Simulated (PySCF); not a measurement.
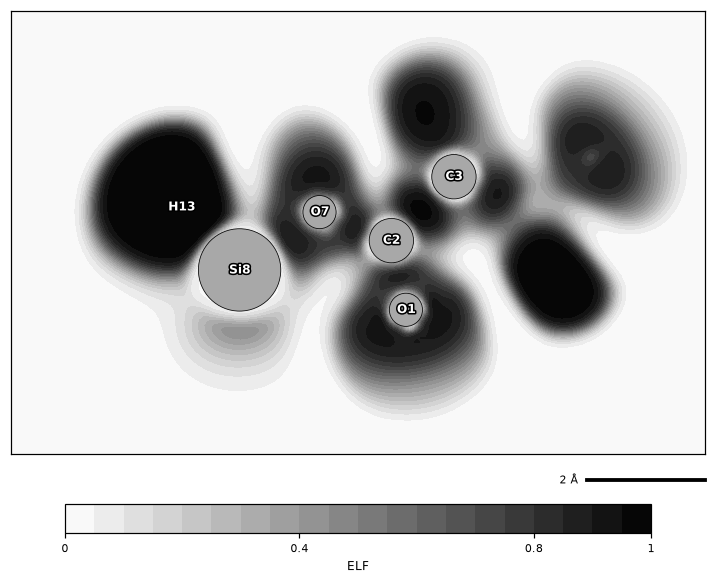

C$_{3}$H$_{6}$F$_{2}$O$_{2}$Si (SMILES O=C(CC(F)F)O[SiH3]). ELF on the plane of atoms O7, Si8 and H13. Grey discs cover the atomic cores.

Geometry: GFN2-xTB.

These are results of CAM-B3LYP/def2-SVPD, SCF density, gas phase (PySCF), not measurements.

```yaml
atoms:
  - { symbol: O, position_ang: [0.3323, -0.6591, -0.9103] }
  - { symbol: C, position_ang: [0.1959, -0.2323, 0.2039] }
  - { symbol: C, position_ang: [-1.1386, -0.1719, 0.9274] }
  - { symbol: C, position_ang: [-2.2844, -0.0390, -0.0637] }
  - { symbol: F, position_ang: [-2.4054, 1.2425, -0.4819] }
  - { symbol: F, position_ang: [-3.4650, -0.3532, 0.5229] }
  - { symbol: O, position_ang: [1.1910, 0.2137, 0.9363] }
  - { symbol: Si, position_ang: [2.7697, 0.2619, 0.3761] }
  - { symbol: H, position_ang: [-1.2701, -1.1006, 1.4881] }
  - { symbol: H, position_ang: [-1.1440, 0.6635, 1.6293] }
  - { symbol: H, position_ang: [-2.1569, -0.6774, -0.9505] }
  - { symbol: H, position_ang: [3.1877, -1.0997, 0.0679] }
  - { symbol: H, position_ang: [3.3702, 0.8150, 1.5801] }
  - { symbol: H, position_ang: [2.8168, 1.1361, -0.7877] }
```

> Read the bonding off the picture.

The plane passes through O, C, Si and H nuclei. C–O (1.20 Å): the ELF peaks at about 0.85 between the atoms; a multiple bond. C–C (1.52 Å): the ELF peaks at about 0.95 between the atoms: a covalent bond. Si–O (1.68 Å): the ELF peaks at about 0.90 between the atoms, as expected for a polar covalent bond. C–O (1.31 Å): the ELF peaks at about 0.90 between the atoms: a polar covalent bond. Si–H (1.45 Å): the ELF climbs to about 1 towards the hydrogen, as it does in any bond to H. The ELF also peaks beside O1, O7 and F6, away from the bonds: lone-pair regions.

Run time: the TDDFT CAM-B3LYP/def2-SVPD run behind this (14 atoms in its input) took 62 s on one thread of Intel Xeon Platinum 8259CL, with a peak memory of 1 GiB. The host was shared with other jobs.
